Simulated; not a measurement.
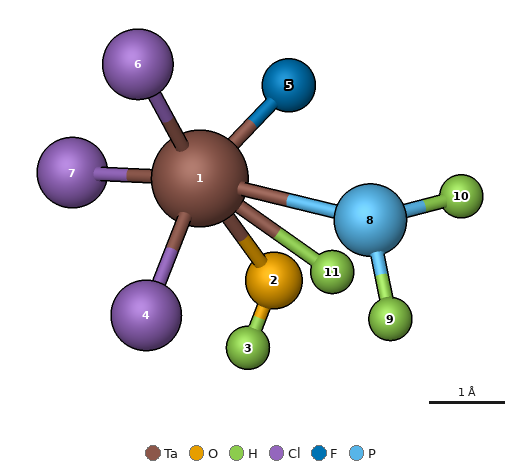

Figure 1. The starting structure (ball-and-stick view, seen at a tilt; atoms are numbered from 1 in the order of the input). Sticks mark near contacts. Bond lengths as drawn: Cl–Ta 2.31 to 2.36 Å, F–Ta 1.89 Å, H–O 0.98 Å, H–P 1.43 Å, H–Ta 2.20 Å, O–Ta 2.13 Å and P–Ta 2.70 Å.

# Molecular dynamics of TaPH4Cl3OF (part 1 of 3)

System: TaPH4Cl3OF.
Method: RKS PBE/def2-SVP.

It belongs to a series of runs on one base structure; here: dynamics from the highest image of the converged band. Figures and captions count atoms from 1; the log counts them from 0 in places.

The input:
```yaml
crystal:
  periodic: [false, false, false]
  atoms:
    - { symbol: Ta, position_ang: [-0.088163, 0.276661, 0.21926] }
    - { symbol: O, position_ang: [1.902071, -0.463083, 0.368631] }
    - { symbol: H, position_ang: [2.116879, -1.1446, 1.036248] }
    - { symbol: Cl, position_ang: [-0.337956, -0.185143, 2.515915] }
    - { symbol: F, position_ang: [0.560217, 1.127314, -1.34067] }
    - { symbol: Cl, position_ang: [-2.141194, 1.341809, 0.076614] }
    - { symbol: Cl, position_ang: [-0.709884, -1.777509, -0.641869] }
    - { symbol: P, position_ang: [1.315143, 2.345518, 1.232408] }
    - { symbol: H, position_ang: [1.952488, 2.222736, 2.504665] }
    - { symbol: H, position_ang: [2.388476, 2.86523, 0.443483] }
    - { symbol: H, position_ang: [1.956121, 0.759364, 0.865918] }
basis:
  gaussian: { orbitals: def2-SVP }
hamiltonian:
  xc: pbe
md:
  timestep: 0.5
  n_steps: 200
  ensemble: nve
  temperature: 100.0
  initial_velocities: maxwell_boltzmann
  seed: 5848
```

Hardware: 4 threads of Arm Neoverse V2, 24 GiB of memory available, shared host.

Launch command:
```bash
dft run input.yaml --threads 4 --pin off --max-ram 5120MiB --backend cpu --events-out ev --progress --plain --runs-dir out
```

Output:
```
Engine: dft, aarch64-unknown-linux-gnu
Functional definition: PBE
  parameter kappa = 0.804
  parameter beta = 0.06672455060314922
  exchange = pbe_x(kappa = kappa, mu = beta*pi^2/3)
  correlation = pbe_c(beta = beta)
1619 factors; their error is unknown
mean field evaluation 1: about -53194.7287 eV, gradient 6.5e1 eV
mean field evaluation 2: about -52969.4642 eV, gradient 2.9e2 eV
mean field evaluation 4: about -53200.5373 eV, gradient 2.8e1 eV
mean field evaluation 8: about -53202.6006 eV, gradient 6.1e-1 eV
mean field evaluation 16: about -53202.5252 eV, gradient 2.4e-3 eV
mean field -53202.52524513 eV, -1955.1567407915 hartree, gradient 3.4e-5 eV, S^2 0.000000; 0 other end points of the search recorded, 0 dependent functions left out
the calculation of the forces begins
reference -53202.52530989 eV, -1955.1567431715 hartree; 50, 50 occupied and 102, 102 virtual orbitals, 1619 factors
md step     0: t =     0.00 fs  T =   100.0 K  F+E_penalty+E_count = -53202.52524513 eV  E_kin = 0.116334 eV  conserved = -53202.40891113 eV  (32 SCF iters)
these checks for a lower state are left out or cut short: starts, cluster_reference, orbital_swaps, neighbouring_geometries, increment
1619 factors; their error is unknown
mean field -53202.52483368 eV, -1955.1567256711 hartree, gradient 1.8e-5 eV, S^2 0.000000; 0 other end points of the search recorded, 0 dependent functions left out
the calculation of the forces begins
reference -53202.52489846 eV, -1955.1567280516 hartree; 50, 50 occupied and 102, 102 virtual orbitals, 1619 factors
md step     1: t =     0.50 fs  T =    99.6 K  F+E_penalty+E_count = -53202.52483368 eV  E_kin = 0.115923 eV  conserved = -53202.40891026 eV  (34 SCF iters)
[... from here on the SCF iterations and repeated set-up lines of each step are left out, up to the last step ...]
md step     2: t =     1.00 fs  T =    98.6 K  F+E_penalty+E_count = -53202.52365759 eV  E_kin = 0.114750 eV  conserved = -53202.40890760 eV  (34 SCF iters)
md step     3: t =     1.50 fs  T =    97.0 K  F+E_penalty+E_count = -53202.52175990 eV  E_kin = 0.112856 eV  conserved = -53202.40890364 eV  (34 SCF iters)
md step     4: t =     2.00 fs  T =    94.8 K  F+E_penalty+E_count = -53202.51920825 eV  E_kin = 0.110310 eV  conserved = -53202.40889804 eV  (34 SCF iters)
md step     5: t =     2.50 fs  T =    92.1 K  F+E_penalty+E_count = -53202.51609262 eV  E_kin = 0.107201 eV  conserved = -53202.40889144 eV  (34 SCF iters)
md step     6: t =     3.00 fs  T =    89.1 K  F+E_penalty+E_count = -53202.51251889 eV  E_kin = 0.103635 eV  conserved = -53202.40888414 eV  (34 SCF iters)
md step     7: t =     3.50 fs  T =    85.7 K  F+E_penalty+E_count = -53202.50860379 eV  E_kin = 0.099727 eV  conserved = -53202.40887650 eV  (34 SCF iters)
md step     8: t =     4.00 fs  T =    82.2 K  F+E_penalty+E_count = -53202.50446945 eV  E_kin = 0.095601 eV  conserved = -53202.40886883 eV  (34 SCF iters)
md step     9: t =     4.50 fs  T =    78.5 K  F+E_penalty+E_count = -53202.50023849 eV  E_kin = 0.091377 eV  conserved = -53202.40886131 eV  (34 SCF iters)
md step    10: t =     5.00 fs  T =    74.9 K  F+E_penalty+E_count = -53202.49603036 eV  E_kin = 0.087176 eV  conserved = -53202.40885434 eV  (34 SCF iters)
md step    11: t =     5.50 fs  T =    71.4 K  F+E_penalty+E_count = -53202.49195734 eV  E_kin = 0.083109 eV  conserved = -53202.40884794 eV  (34 SCF iters)
md step    12: t =     6.00 fs  T =    68.1 K  F+E_penalty+E_count = -53202.48812239 eV  E_kin = 0.079280 eV  conserved = -53202.40884228 eV  (35 SCF iters)
md step    13: t =     6.50 fs  T =    65.1 K  F+E_penalty+E_count = -53202.48461658 eV  E_kin = 0.075779 eV  conserved = -53202.40883744 eV  (34 SCF iters)
md step    14: t =     7.00 fs  T =    62.5 K  F+E_penalty+E_count = -53202.48151716 eV  E_kin = 0.072684 eV  conserved = -53202.40883358 eV  (34 SCF iters)
md step    15: t =     7.50 fs  T =    60.2 K  F+E_penalty+E_count = -53202.47888537 eV  E_kin = 0.070055 eV  conserved = -53202.40883072 eV  (34 SCF iters)
md step    16: t =     8.00 fs  T =    58.4 K  F+E_penalty+E_count = -53202.47676502 eV  E_kin = 0.067936 eV  conserved = -53202.40882920 eV  (34 SCF iters)
md step    17: t =     8.50 fs  T =    57.0 K  F+E_penalty+E_count = -53202.47518017 eV  E_kin = 0.066351 eV  conserved = -53202.40882901 eV  (34 SCF iters)
md step    18: t =     9.00 fs  T =    56.1 K  F+E_penalty+E_count = -53202.47413405 eV  E_kin = 0.065304 eV  conserved = -53202.40883015 eV  (33 SCF iters)
md step    19: t =     9.50 fs  T =    55.7 K  F+E_penalty+E_count = -53202.47360832 eV  E_kin = 0.064776 eV  conserved = -53202.40883269 eV  (33 SCF iters)
md step    20: t =    10.00 fs  T =    55.6 K  F+E_penalty+E_count = -53202.47356270 eV  E_kin = 0.064726 eV  conserved = -53202.40883647 eV  (35 SCF iters)
md step    21: t =    10.50 fs  T =    56.0 K  F+E_penalty+E_count = -53202.47393627 eV  E_kin = 0.065095 eV  conserved = -53202.40884145 eV  (34 SCF iters)
md step    22: t =    11.00 fs  T =    56.6 K  F+E_penalty+E_count = -53202.47464922 eV  E_kin = 0.065802 eV  conserved = -53202.40884739 eV  (35 SCF iters)
md step    23: t =    11.50 fs  T =    57.4 K  F+E_penalty+E_count = -53202.47560639 eV  E_kin = 0.066752 eV  conserved = -53202.40885400 eV  (35 SCF iters)
md step    24: t =    12.00 fs  T =    58.3 K  F+E_penalty+E_count = -53202.47670189 eV  E_kin = 0.067841 eV  conserved = -53202.40886093 eV  (34 SCF iters)
md step    25: t =    12.50 fs  T =    59.3 K  F+E_penalty+E_count = -53202.47782471 eV  E_kin = 0.068957 eV  conserved = -53202.40886774 eV  (34 SCF iters)
md step    26: t =    13.00 fs  T =    60.2 K  F+E_penalty+E_count = -53202.47886522 eV  E_kin = 0.069991 eV  conserved = -53202.40887413 eV  (33 SCF iters)
md step    27: t =    13.50 fs  T =    60.9 K  F+E_penalty+E_count = -53202.47972135 eV  E_kin = 0.070842 eV  conserved = -53202.40887953 eV  (33 SCF iters)
md step    28: t =    14.00 fs  T =    61.4 K  F+E_penalty+E_count = -53202.48030527 eV  E_kin = 0.071421 eV  conserved = -53202.40888379 eV  (33 SCF iters)
md step    29: t =    14.50 fs  T =    61.6 K  F+E_penalty+E_count = -53202.48054798 eV  E_kin = 0.071661 eV  conserved = -53202.40888652 eV  (33 SCF iters)
md step    30: t =    15.00 fs  T =    61.5 K  F+E_penalty+E_count = -53202.48040372 eV  E_kin = 0.071516 eV  conserved = -53202.40888775 eV  (33 SCF iters)
md step    31: t =    15.50 fs  T =    61.0 K  F+E_penalty+E_count = -53202.47985161 eV  E_kin = 0.070964 eV  conserved = -53202.40888730 eV  (33 SCF iters)
md step    32: t =    16.00 fs  T =    60.2 K  F+E_penalty+E_count = -53202.47889702 eV  E_kin = 0.070012 eV  conserved = -53202.40888530 eV  (33 SCF iters)
md step    33: t =    16.50 fs  T =    59.0 K  F+E_penalty+E_count = -53202.47757064 eV  E_kin = 0.068689 eV  conserved = -53202.40888178 eV  (33 SCF iters)
md step    34: t =    17.00 fs  T =    57.6 K  F+E_penalty+E_count = -53202.47592742 eV  E_kin = 0.067051 eV  conserved = -53202.40887681 eV  (33 SCF iters)
md step    35: t =    17.50 fs  T =    56.0 K  F+E_penalty+E_count = -53202.47404503 eV  E_kin = 0.065174 eV  conserved = -53202.40887060 eV  (33 SCF iters)
md step    36: t =    18.00 fs  T =    54.3 K  F+E_penalty+E_count = -53202.47202202 eV  E_kin = 0.063159 eV  conserved = -53202.40886312 eV  (33 SCF iters)
md step    37: t =    18.50 fs  T =    52.5 K  F+E_penalty+E_count = -53202.46997689 eV  E_kin = 0.061122 eV  conserved = -53202.40885447 eV  (33 SCF iters)
md step    38: t =    19.00 fs  T =    50.9 K  F+E_penalty+E_count = -53202.46804723 eV  E_kin = 0.059203 eV  conserved = -53202.40884471 eV  (33 SCF iters)
md step    39: t =    19.50 fs  T =    49.5 K  F+E_penalty+E_count = -53202.46638915 eV  E_kin = 0.057555 eV  conserved = -53202.40883378 eV  (33 SCF iters)
md step    40: t =    20.00 fs  T =    48.4 K  F+E_penalty+E_count = -53202.46517730 eV  E_kin = 0.056356 eV  conserved = -53202.40882178 eV  (33 SCF iters)
md step    41: t =    20.50 fs  T =    48.0 K  F+E_penalty+E_count = -53202.46460418 eV  E_kin = 0.055795 eV  conserved = -53202.40880876 eV  (33 SCF iters)
md step    42: t =    21.00 fs  T =    48.2 K  F+E_penalty+E_count = -53202.46487920 eV  E_kin = 0.056084 eV  conserved = -53202.40879496 eV  (33 SCF iters)
md step    43: t =    21.50 fs  T =    49.4 K  F+E_penalty+E_count = -53202.46622654 eV  E_kin = 0.057446 eV  conserved = -53202.40878087 eV  (33 SCF iters)
md step    44: t =    22.00 fs  T =    51.7 K  F+E_penalty+E_count = -53202.46888021 eV  E_kin = 0.060114 eV  conserved = -53202.40876645 eV  (33 SCF iters)
md step    45: t =    22.50 fs  T =    55.3 K  F+E_penalty+E_count = -53202.47307874 eV  E_kin = 0.064326 eV  conserved = -53202.40875263 eV  (33 SCF iters)
md step    46: t =    23.00 fs  T =    60.4 K  F+E_penalty+E_count = -53202.47905406 eV  E_kin = 0.070313 eV  conserved = -53202.40874078 eV  (33 SCF iters)
md step    47: t =    23.50 fs  T =    67.3 K  F+E_penalty+E_count = -53202.48701523 eV  E_kin = 0.078283 eV  conserved = -53202.40873229 eV  (33 SCF iters)
md step    48: t =    24.00 fs  T =    76.0 K  F+E_penalty+E_count = -53202.49712659 eV  E_kin = 0.088397 eV  conserved = -53202.40872941 eV  (33 SCF iters)
md step    49: t =    24.50 fs  T =    86.6 K  F+E_penalty+E_count = -53202.50947671 eV  E_kin = 0.100742 eV  conserved = -53202.40873499 eV  (33 SCF iters)
md step    50: t =    25.00 fs  T =    99.1 K  F+E_penalty+E_count = -53202.52403888 eV  E_kin = 0.115286 eV  conserved = -53202.40875249 eV  (34 SCF iters)
md step    51: t =    25.50 fs  T =   113.3 K  F+E_penalty+E_count = -53202.54062397 eV  E_kin = 0.131839 eV  conserved = -53202.40878538 eV  (33 SCF iters)
md step    52: t =    26.00 fs  T =   128.9 K  F+E_penalty+E_count = -53202.55883184 eV  E_kin = 0.149995 eV  conserved = -53202.40883678 eV  (33 SCF iters)
md step    53: t =    26.50 fs  T =   145.4 K  F+E_penalty+E_count = -53202.57801212 eV  E_kin = 0.169104 eV  conserved = -53202.40890783 eV  (33 SCF iters)
md step    54: t =    27.00 fs  T =   161.8 K  F+E_penalty+E_count = -53202.59725554 eV  E_kin = 0.188259 eV  conserved = -53202.40899625 eV  (33 SCF iters)
md step    55: t =    27.50 fs  T =   177.4 K  F+E_penalty+E_count = -53202.61544222 eV  E_kin = 0.206350 eV  conserved = -53202.40909214 eV  (33 SCF iters)
md step    56: t =    28.00 fs  T =   191.0 K  F+E_penalty+E_count = -53202.63138814 eV  E_kin = 0.222209 eV  conserved = -53202.40917934 eV  (33 SCF iters)
md step    57: t =    28.50 fs  T =   201.9 K  F+E_penalty+E_count = -53202.64410261 eV  E_kin = 0.234870 eV  conserved = -53202.40923273 eV  (33 SCF iters)
md step    58: t =    29.00 fs  T =   209.7 K  F+E_penalty+E_count = -53202.65315564 eV  E_kin = 0.243931 eV  conserved = -53202.40922437 eV  (33 SCF iters)
md step    59: t =    29.50 fs  T =   214.8 K  F+E_penalty+E_count = -53202.65907312 eV  E_kin = 0.249939 eV  conserved = -53202.40913420 eV  (33 SCF iters)
md step    60: t =    30.00 fs  T =   218.9 K  F+E_penalty+E_count = -53202.66360260 eV  E_kin = 0.254639 eV  conserved = -53202.40896369 eV  (33 SCF iters)
md step    61: t =    30.50 fs  T =   224.3 K  F+E_penalty+E_count = -53202.66964692 eV  E_kin = 0.260900 eV  conserved = -53202.40874678 eV  (33 SCF iters)
md step    62: t =    31.00 fs  T =   234.0 K  F+E_penalty+E_count = -53202.68071709 eV  E_kin = 0.272169 eV  conserved = -53202.40854784 eV  (33 SCF iters)
md step    63: t =    31.50 fs  T =   250.6 K  F+E_penalty+E_count = -53202.69995373 eV  E_kin = 0.291514 eV  conserved = -53202.40843995 eV  (33 SCF iters)
md step    64: t =    32.00 fs  T =   275.6 K  F+E_penalty+E_count = -53202.72903990 eV  E_kin = 0.320568 eV  conserved = -53202.40847174 eV  (33 SCF iters)
md step    65: t =    32.50 fs  T =   308.5 K  F+E_penalty+E_count = -53202.76748945 eV  E_kin = 0.358847 eV  conserved = -53202.40864211 eV  (33 SCF iters)
md step    66: t =    33.00 fs  T =   347.1 K  F+E_penalty+E_count = -53202.81267812 eV  E_kin = 0.403779 eV  conserved = -53202.40889950 eV  (33 SCF iters)
md step    67: t =    33.50 fs  T =   388.1 K  F+E_penalty+E_count = -53202.86062182 eV  E_kin = 0.451455 eV  conserved = -53202.40916691 eV  (33 SCF iters)
md step    68: t =    34.00 fs  T =   427.9 K  F+E_penalty+E_count = -53202.90713934 eV  E_kin = 0.497763 eV  conserved = -53202.40937607 eV  (33 SCF iters)
md step    69: t =    34.50 fs  T =   463.7 K  F+E_penalty+E_count = -53202.94890786 eV  E_kin = 0.539420 eV  conserved = -53202.40948822 eV  (34 SCF iters)
md step    70: t =    35.00 fs  T =   493.9 K  F+E_penalty+E_count = -53202.98408142 eV  E_kin = 0.574583 eV  conserved = -53202.40949852 eV  (33 SCF iters)
md step    71: t =    35.50 fs  T =   518.3 K  F+E_penalty+E_count = -53203.01240218 eV  E_kin = 0.602977 eV  conserved = -53202.40942518 eV  (33 SCF iters)
md step    72: t =    36.00 fs  T =   537.8 K  F+E_penalty+E_count = -53203.03494252 eV  E_kin = 0.625645 eV  conserved = -53202.40929769 eV  (33 SCF iters)
md step    73: t =    36.50 fs  T =   554.0 K  F+E_penalty+E_count = -53203.05366759 eV  E_kin = 0.644522 eV  conserved = -53202.40914563 eV  (33 SCF iters)
md step    74: t =    37.00 fs  T =   569.0 K  F+E_penalty+E_count = -53203.07097892 eV  E_kin = 0.661986 eV  conserved = -53202.40899290 eV  (33 SCF iters)
md step    75: t =    37.50 fs  T =   584.9 K  F+E_penalty+E_count = -53203.08932787 eV  E_kin = 0.680470 eV  conserved = -53202.40885753 eV  (33 SCF iters)
md step    76: t =    38.00 fs  T =   603.6 K  F+E_penalty+E_count = -53203.11092018 eV  E_kin = 0.702168 eV  conserved = -53202.40875195 eV  (33 SCF iters)
md step    77: t =    38.50 fs  T =   626.5 K  F+E_penalty+E_count = -53203.13750460 eV  E_kin = 0.728819 eV  conserved = -53202.40868533 eV  (33 SCF iters)
md step    78: t =    39.00 fs  T =   654.6 K  F+E_penalty+E_count = -53203.17022097 eV  E_kin = 0.761557 eV  conserved = -53202.40866383 eV  (33 SCF iters)
md step    79: t =    39.50 fs  T =   688.4 K  F+E_penalty+E_count = -53203.20949328 eV  E_kin = 0.800801 eV  conserved = -53202.40869201 eV  (33 SCF iters)
md step    80: t =    40.00 fs  T =   727.4 K  F+E_penalty+E_count = -53203.25495615 eV  E_kin = 0.846184 eV  conserved = -53202.40877194 eV  (33 SCF iters)
md step    81: t =    40.50 fs  T =   770.6 K  F+E_penalty+E_count = -53203.30542263 eV  E_kin = 0.896520 eV  conserved = -53202.40890270 eV  (33 SCF iters)
md step    82: t =    41.00 fs  T =   816.5 K  F+E_penalty+E_count = -53203.35890781 eV  E_kin = 0.949830 eV  conserved = -53202.40907736 eV  (33 SCF iters)
md step    83: t =    41.50 fs  T =   862.6 K  F+E_penalty+E_count = -53203.41274217 eV  E_kin = 1.003461 eV  conserved = -53202.40928150 eV  (33 SCF iters)
md step    84: t =    42.00 fs  T =   906.3 K  F+E_penalty+E_count = -53203.46380863 eV  E_kin = 1.054318 eV  conserved = -53202.40949020 eV  (33 SCF iters)
md step    85: t =    42.50 fs  T =   944.9 K  F+E_penalty+E_count = -53203.50893899 eV  E_kin = 1.099272 eV  conserved = -53202.40966733 eV  (33 SCF iters)
md step    86: t =    43.00 fs  T =   976.2 K  F+E_penalty+E_count = -53203.54547314 eV  E_kin = 1.135704 eV  conserved = -53202.40976937 eV  (33 SCF iters)
md step    87: t =    43.50 fs  T =   999.0 K  F+E_penalty+E_count = -53203.57191799 eV  E_kin = 1.162162 eV  conserved = -53202.40975584 eV  (33 SCF iters)
md step    88: t =    44.00 fs  T =  1013.4 K  F+E_penalty+E_count = -53203.58854043 eV  E_kin = 1.178932 eV  conserved = -53202.40960834 eV  (33 SCF iters)
md step    89: t =    44.50 fs  T =  1021.4 K  F+E_penalty+E_count = -53203.59761942 eV  E_kin = 1.188271 eV  conserved = -53202.40934891 eV  (32 SCF iters)
md step    90: t =    45.00 fs  T =  1026.4 K  F+E_penalty+E_count = -53203.60307691 eV  E_kin = 1.194026 eV  conserved = -53202.40905054 eV  (33 SCF iters)
md step    91: t =    45.50 fs  T =  1032.0 K  F+E_penalty+E_count = -53203.60937799 eV  E_kin = 1.200560 eV  conserved = -53202.40881843 eV  (33 SCF iters)
md step    92: t =    46.00 fs  T =  1041.2 K  F+E_penalty+E_count = -53203.61998343 eV  E_kin = 1.211238 eV  conserved = -53202.40874517 eV  (33 SCF iters)
md step    93: t =    46.50 fs  T =  1054.8 K  F+E_penalty+E_count = -53203.63600305 eV  E_kin = 1.227139 eV  conserved = -53202.40886364 eV  (33 SCF iters)
md step    94: t =    47.00 fs  T =  1071.6 K  F+E_penalty+E_count = -53203.65572636 eV  E_kin = 1.246598 eV  conserved = -53202.40912847 eV  (33 SCF iters)
md step    95: t =    47.50 fs  T =  1088.1 K  F+E_penalty+E_count = -53203.67528449 eV  E_kin = 1.265843 eV  conserved = -53202.40944190 eV  (33 SCF iters)
md step    96: t =    48.00 fs  T =  1100.6 K  F+E_penalty+E_count = -53203.69008301 eV  E_kin = 1.280381 eV  conserved = -53202.40970237 eV  (33 SCF iters)
md step    97: t =    48.50 fs  T =  1105.8 K  F+E_penalty+E_count = -53203.69630406 eV  E_kin = 1.286459 eV  conserved = -53202.40984518 eV  (33 SCF iters)
md step    98: t =    49.00 fs  T =  1102.0 K  F+E_penalty+E_count = -53203.69188781 eV  E_kin = 1.282033 eV  conserved = -53202.40985481 eV  (33 SCF iters)
md step    99: t =    49.50 fs  T =  1089.1 K  F+E_penalty+E_count = -53203.67679264 eV  E_kin = 1.267039 eV  conserved = -53202.40975370 eV  (32 SCF iters)
md step   100: t =    50.00 fs  T =  1068.6 K  F+E_penalty+E_count = -53203.65268072 eV  E_kin = 1.243099 eV  conserved = -53202.40958159 eV  (33 SCF iters)
md step   101: t =    50.50 fs  T =  1042.6 K  F+E_penalty+E_count = -53203.62232543 eV  E_kin = 1.212945 eV  conserved = -53202.40938000 eV  (33 SCF iters)
md step   102: t =    51.00 fs  T =  1014.2 K  F+E_penalty+E_count = -53203.58899000 eV  E_kin = 1.179811 eV  conserved = -53202.40917917 eV  (32 SCF iters)
md step   103: t =    51.50 fs  T =   985.9 K  F+E_penalty+E_count = -53203.55593243 eV  E_kin = 1.146932 eV  conserved = -53202.40900018 eV  (32 SCF iters)
md step   104: t =    52.00 fs  T =   960.3 K  F+E_penalty+E_count = -53203.52606101 eV  E_kin = 1.117205 eV  conserved = -53202.40885650 eV  (32 SCF iters)
```

Timing: the PBE/def2-SVP dynamics run behind this (11 atoms in its input) took 9 min of wall time on 4 threads of Arm Neoverse V2. The machine was shared, and the program was a development build.
